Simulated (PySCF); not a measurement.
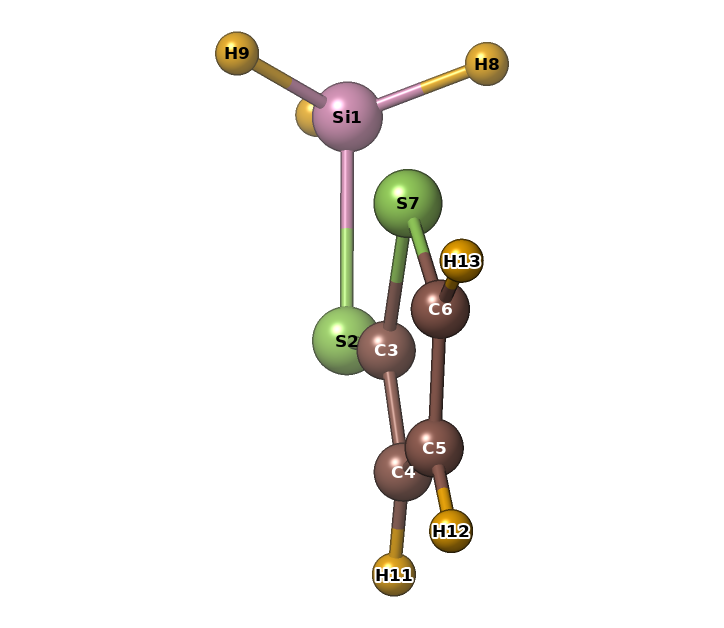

S2 lies behind C3. The molecule seen a little off the C3–S2 bond, C3 in front. Depth is shown by fading: the farther an atom, the more it takes the colour of the background. The geometry was computed by an optimisation with GFN2-xTB. No frequency run is at hand to confirm it as a minimum.

### What is the torsion angle S7–C3–S2–Si1? The sign is positive where the front bond must turn clockwise to cover the back bond.

3°, synperiplanar (eclipsed).

Time and hardware: the TDDFT wB97X-D/def2-SVPD run behind this (13 atoms in its input) took 40 s of wall time on one thread (processor not recorded).
